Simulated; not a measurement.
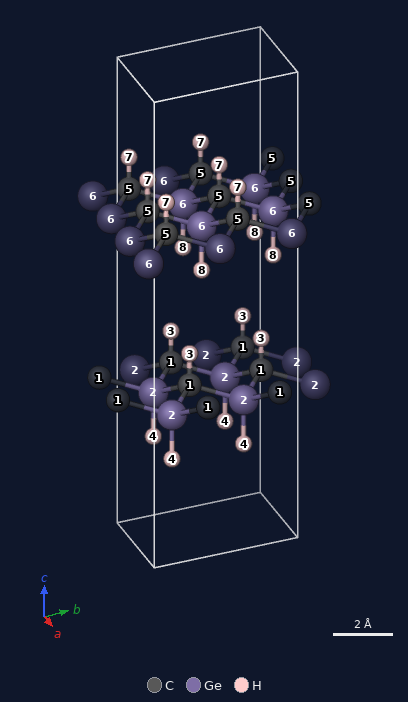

Figure 1. The input geometry (ball-and-stick view of the 2 × 2 repeat of the cell, with the vacuum cut short, seen slightly off an axis; neighbours outside the cell are drawn fainter; atoms are numbered from 1 in the order of the input).

**Single-point calculation of GeH$_{2}$C**

- system: GeH$_{2}$C (slab, 8 atoms in the cell)
- method: DFT PBE+D3(BJ), scalar-relativistic, plane waves, PAW, no spin polarisation

Figures and captions count atoms from 1; the log counts them from 0 in places.

## Input file
```yaml
crystal:
  lattice:
    - [3.2525142864, 0.0, 0.0]
    - [-1.6262571432, 2.8167599982, 0.0]
    - [0.0, 0.0, 24.0243772672]
  atoms:
    - { symbol: C, position: [0.3333333333, 0.6666666667, 0.2772449292] }
    - { symbol: Ge, position: [0.6666666667, 0.3333333333, 0.2516889414] }
    - { symbol: H, position: [0.3333333333, 0.6666666667, 0.3230963511] }
    - { symbol: H, position: [0.6666666667, 0.3333333333, 0.1873097458] }
    - { symbol: C, position: [0.0, 1.1666666667, 0.5316610402] }
    - { symbol: Ge, position: [0.3333333333, 0.8333333333, 0.5061050524] }
    - { symbol: H, position: [0.0, 1.1666666667, 0.5775124621] }
    - { symbol: H, position: [0.3333333333, 0.8333333333, 0.4417258568] }
basis:
  ecutwfc: 420
kpoints:
  mp_grid: { grid: [9, 9, 1] }
hamiltonian:
  xc: pbe
  dispersion: d3bj
scf:
  occupations: { method: gaussian, width: 0.05 }
output:
  forces: true
  eigenvalues: true
efield:
  axis: 3
  dipole_correction: true
  ramp_width: 0.04
```

Command:
```bash
dft run input.yaml --threads 1 --pin off --max-ram 3072MiB --backend cpu --events-out ev --progress --plain --runs-dir out
```

## What the program printed
```
Engine: dft, x86_64-unknown-linux-gnu
Pseudopotentials: kind: paw
Pseudopotential: C, paw, valence charge 4, recommended cutoff 420 eV (normal), C.paw
Pseudopotential: Ge, paw, valence charge 14, recommended cutoff 420 eV (normal), Ge.paw
Pseudopotential: H, paw, valence charge 1, recommended cutoff 420 eV (normal), H.paw
Functional definition: PBE
  parameter kappa = 0.804
  parameter beta = 0.06672455060314922
  exchange = pbe_x(kappa = kappa, mu = beta*pi^2/3)
  correlation = pbe_c(beta = beta)
Crystal: 8 atoms, lattice volume = 220.101 Å³
Basis set: ecut = 420 eV, 4413 PW (Γ), exchange–correlation on 48×48×324 points (8 copies of the dense FFT grid, shifted against one another)
Bands: 28, of which v1, the nominal top of the filled ones, is band 20 counted from 1 (19 counted from 0)
Symmetry: 1 space group operations
Space group: P1 (ITA 1), of the structure as read, at distance tolerance 6.0e-5 Å
k-points: 41 of 81 (time reversal used)
Non-local potential: C, projectors of the file, l = 0: 2, l = 1: 2, l = 2: 1
Non-local potential: Ge, projectors of the file, l = 0: 2, l = 1: 2, l = 2: 3, l = 3: 1
Non-local potential: H, projectors of the file, l = 0: 2, l = 1: 1
PAW form: soft (Blöchl's): semilocal exchange-correlation on the pseudo side does not see the compensation charge
PAW one-centre angular grid: C, 110 points (default); XC on 64 Gauss nodes
PAW one-centre angular grid: Ge, 590 points (default); XC on 64 Gauss nodes
PAW one-centre angular grid: H, 110 points (default); XC on 64 Gauss nodes
Initial density: superposition of atomic densities (neutral atoms: chi_scale 0, normalization atom), corrected by the library's trained network
Initial wavefunctions: pseudopotential atomic-orbital guess
Functional: x = pbe(κ = 0.804, μ = 0.2195149727645171), c = pbe(β = 0.06672455060314922)
SCF iter   1: F=—  HF=-9154.977217 eV  |F-HF|=—  |Δ(HF+E_count)|=         —  Δρ=2.25e-3  dr2=4.06e-2  ethr=1.77e-3  p=0.126 e·Å  D=1.04e-1 V/Å  ΔV_dip=-2.50 eV  dr2_dipole=1.86e-3  V_vac-E_F(+/−)=2.41/4.90 eV  ⟨swp⟩=6.7  Hψ=5750  notcnv=0  defer=13
efield: sawtooth ramp at fractional position 0.8624 (placed from the atoms, in the widest stretch of the axis that holds none; the zero of the levels goes with the place), width 0.0400; the density the first Hamiltonian is built on has a dipole p = 0.126 e·Å; the dipole correction subtracts the counter field D = 1.04e-1 V/Å, which shifts the + side's vacuum level by -2.50 eV against the − side's; the planar-averaged density in the ramp window peaks in size at 4.0e-5 e/Å³
preconditioner: auto → none  [insulator: Δε(μ)=2.311 eV  Ē_g=20.465 eV  σ=0.050 eV  W_gap=1.00  n_scr=14 (ndim 8)  ℏωp=15.8 eV  f_vac=0.583  D(μ)=0.00/eV (n_scr^D=0)  ε∞_Penn≈1.6]
SCF iter   2: F=—  HF=-9154.973122 eV  |F-HF|=—  |Δ(HF+E_count)|=   4.09e-3  Δρ=1.83e-3  dr2=2.00e-2  ethr=1.02e-4  p=0.093 e·Å  D=7.63e-2 V/Å  ΔV_dip=-1.83 eV  dr2_dipole=9.54e-3  V_vac-E_F(+/−)=2.35/4.18 eV  ⟨swp⟩=3.8  Hψ=2608  notcnv=0  defer=115
SCF iter   3: F=—  HF=-9154.967770 eV  |F-HF|=—  |Δ(HF+E_count)|=   5.35e-3  Δρ=8.93e-4  dr2=3.40e-3  ethr=5.00e-5  p=0.135 e·Å  D=1.11e-1 V/Å  ΔV_dip=-2.68 eV  dr2_dipole=1.86e-4  V_vac-E_F(+/−)=2.02/4.69 eV  ⟨swp⟩=3.1  Hψ=1586  notcnv=0  defer=115
SCF iter   4: F=—  HF=-9154.967516 eV  |F-HF|=—  |Δ(HF+E_count)|=   2.55e-4  Δρ=3.03e-4  dr2=2.40e-4  ethr=8.49e-6  p=0.136 e·Å  D=1.12e-1 V/Å  ΔV_dip=-2.68 eV  dr2_dipole=1.83e-6  V_vac-E_F(+/−)=1.94/4.63 eV  ⟨swp⟩=2.8  Hψ=2244  notcnv=0  defer=85
SCF iter   5: F=—  HF=-9154.967590 eV  |F-HF|=—  |Δ(HF+E_count)|=   7.43e-5  Δρ=9.92e-5  dr2=1.45e-5  ethr=5.99e-7  p=0.139 e·Å  D=1.14e-1 V/Å  ΔV_dip=-2.74 eV  dr2_dipole=3.76e-11  V_vac-E_F(+/−)=1.88/4.62 eV  ⟨swp⟩=2.9  Hψ=1920  notcnv=0  defer=85
SCF iter   6: F=—  HF=-9154.967620 eV  |F-HF|=—  |Δ(HF+E_count)|=   2.96e-5  Δρ=2.36e-5  dr2=1.40e-6  ethr=3.64e-8  p=0.139 e·Å  D=1.14e-1 V/Å  ΔV_dip=-2.75 eV  dr2_dipole=1.98e-9  V_vac-E_F(+/−)=1.86/4.61 eV  ⟨swp⟩=2.9  Hψ=1863  notcnv=0  defer=85
SCF iter   7: F=—  HF=-9154.967620 eV  |F-HF|=—  |Δ(HF+E_count)|=   8.05e-7  Δρ=1.03e-5  dr2=4.64e-7  ethr=3.49e-9  p=0.139 e·Å  D=1.14e-1 V/Å  ΔV_dip=-2.75 eV  dr2_dipole=5.54e-10  V_vac-E_F(+/−)=1.86/4.61 eV  ⟨swp⟩=2.0  Hψ=1440  notcnv=0  defer=85
SCF iter   8: F=—  HF=-9154.967620 eV  |F-HF|=—  |Δ(HF+E_count)|=   7.67e-8  Δρ=5.43e-6  dr2=1.28e-7  ethr=1.16e-9  p=0.139 e·Å  D=1.14e-1 V/Å  ΔV_dip=-2.75 eV  dr2_dipole=2.04e-10  V_vac-E_F(+/−)=1.86/4.61 eV  ⟨swp⟩=2.2  Hψ=1421  notcnv=0  defer=88
SCF iter   9: F=-9154.967620 eV  HF=-9154.967620 eV  |F-HF|=6.64e-10  |Δ(HF+E_count)|=   7.28e-9  Δρ=1.82e-6  dr2=8.14e-9  ethr=2.50e-10  p=0.139 e·Å  D=1.14e-1 V/Å  ΔV_dip=-2.75 eV  dr2_dipole=9.72e-12  V_vac-E_F(+/−)=1.86/4.61 eV  ⟨swp⟩=11.9  Hψ=5130  notcnv=0
SCF 1 converged in 9 iterations: F = -9154.967620 eV  dr2 = 8.14e-9
  greatest PAW one-centre occupation: 0.998 electrons in one spin orbital (limit 2), on the Ge atom at site 5 (counted from 0), in its partial waves of l = 2
```

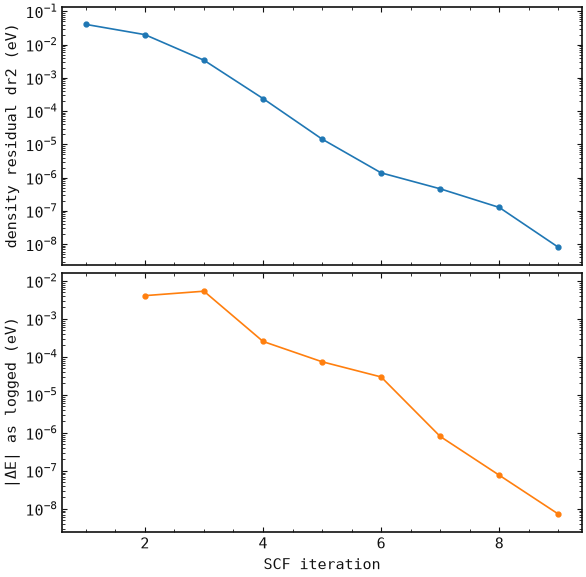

Figure 2. Convergence of the self-consistent field: density residual dr2 and size of the energy change against the SCF iteration. The residual falls at every step.

```
SCF converged after 9 iterations
Free energy (F): -9154.967620 eV
Harris-Foulkes:  -9154.967620 eV  (|F-HF|=6.64e-10)
Internal energy: -9154.967620 eV  (E = F + TS)
E sigma→0 (E₀):  -9154.967620 eV
Fermi energy:    0.435992 eV
Dipole field:    D = 0.114377 V/Å  (p = 0.139122 e·Å, saw-weighted, corrected)
Work function:   Φ+ = 1.8641 eV   Φ− = 4.6121 eV
Levels:          The Fermi level and band energies are counted from a zero that moves with the ramp; work functions are not
--- Per-component energies (eV) ---
  E_band       = -627.546917
  E_kinetic    = 456.451835
  E_local      = -26347.082130  (includes V_loc(G=0)·N_el)
  E_nonlocal   = 902.699309
  E_hartree    = 12652.495266
  E_xc         = -282.574206
  E_vxc        = -293.975100  (∫ρ·V_xc dr)
  E_paw        = -4245.286160  (= ΣΔE_a)
  E_vpaw       = -650.433175  (= ΣTr[D̂ρ^β])
  E_aug_tail   = -0.004552  (compensation charges beyond the density's cutoff)
  E_efield     = 0.007956  (sawtooth field / dipole correction)
  E_vefield    = -0.198254  (∫n·V_field dr)
  E_ewald      = 7709.014724
  E_disp       = -0.689663  (pairwise vdW)
  E_smearing   = -0.000000  (= −TS)
  E_closure    = -0.000000  (closes the sum)
  Σ components = -9154.967620   (vs F -9154.967620, Δ=0.00e0)
--- Forces (eV/Å), atoms counted from 1 ---
  atom   1  C      0.00000859    -0.00008257     0.00809309
  atom   2  Ge     0.00007083    -0.00008752     0.01815395
  atom   3  H     -0.00043552     0.00069695     0.01322453
  atom   4  H      0.00001311    -0.00000470     0.00238817
  atom   5  C     -0.00004815     0.00006114    -0.00031423
  atom   6  Ge     0.00014055    -0.00015104    -0.02406766
  atom   7  H      0.00001850    -0.00002883    -0.00315956
  atom   8  H      0.00023114    -0.00040193    -0.01428144
  max |Σ_I F_I| component: 3.68e-5 eV/Å
--- Band table (eV; the first three rows and the last of 41) ---
  k-point 0: bands = ["-25.3244", "-25.3009", "-25.3009", "-25.2223", "-25.2223", "-23.9500", "-23.9266", "-23.9266", "-23.8479", "-23.8479", "-15.5956", "-14.2210", "-9.3747", "-8.0004", "-4.4890", "-3.0903", "-1.9221", "-1.9220", "-0.5472", "-0.5472", "1.4183", "2.3427", "2.9171", "3.2860", "3.8526", "4.4101", "5.0467", "5.5827"]
  k-point 1: bands = ["-25.3221", "-25.3007", "-25.2947", "-25.2251", "-25.2222", "-23.9478", "-23.9264", "-23.9204", "-23.8507", "-23.8479", "-15.4119", "-14.0373", "-9.2732", "-7.8989", "-4.4545", "-3.0650", "-2.9874", "-2.2083", "-1.6180", "-0.8334", "1.7288", "2.8674", "3.2845", "3.5066", "4.3193", "4.6429", "4.9949", "5.4280"]
  k-point 2: bands = ["-25.3233", "-25.2940", "-25.2800", "-25.2319", "-25.2212", "-23.9490", "-23.9196", "-23.9056", "-23.8575", "-23.8468", "-14.8747", "-13.5001", "-9.0533", "-7.6792", "-4.9321", "-4.3216", "-3.5510", "-2.9319", "-2.8209", "-1.4461", "2.2360", "2.9858", "3.5389", "4.1119", "4.3420", "5.0006", "5.4865", "5.9587"]
  k-point 40: bands = ["-25.3277", "-25.2801", "-25.2623", "-25.2397", "-25.2161", "-23.9533", "-23.9058", "-23.8879", "-23.8653", "-23.8418", "-13.4837", "-12.1092", "-9.4220", "-8.0475", "-6.5035", "-5.1367", "-4.5823", "-4.1254", "-3.2097", "-2.7508", "2.6959", "3.8035", "4.1517", "4.4800", "5.1044", "5.5135", "6.0135", "6.4667"]
```

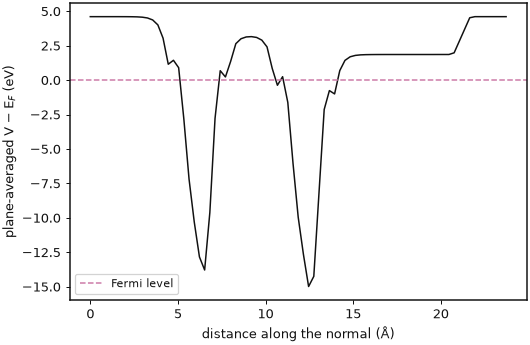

Figure 3. Plane average of the electrostatic potential energy of an electron across the cell, from the Fermi level. The vacuum level lies 1.86 eV above the Fermi level on the upper side and 4.61 eV on the lower.

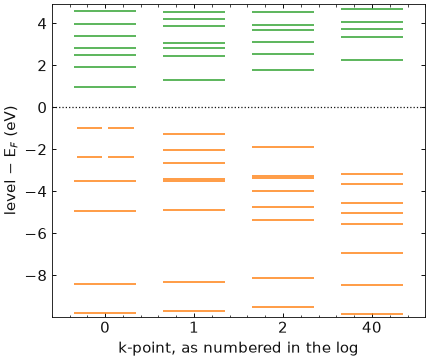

Figure 4. Kohn–Sham levels near the Fermi level (dotted) at the few k-points that the log prints; levels within 0.02 eV of each other stand side by side. Among these points the highest filled and lowest empty levels are 1.97 eV apart, which is the gap on the mesh.

## Results in brief

- outcome: converged
- electrons treated: 40
- free energy: −9154.9676 eV
- work function, top face: 1.86 eV
- work function, bottom face: 4.61 eV
- Fermi energy: 0.436 eV
- gap on the k-point mesh: 1.97 eV
- work function (upper face): 1.86 eV
- largest force (length of the vector): 0.024 eV/Å
- hardware: 1 thread of Intel Xeon @ 2.50GHz (Skylake/Cascade Lake), 64 GiB of memory available, shared host
- wall time: 30 s
- peak memory: 0.54 GiB
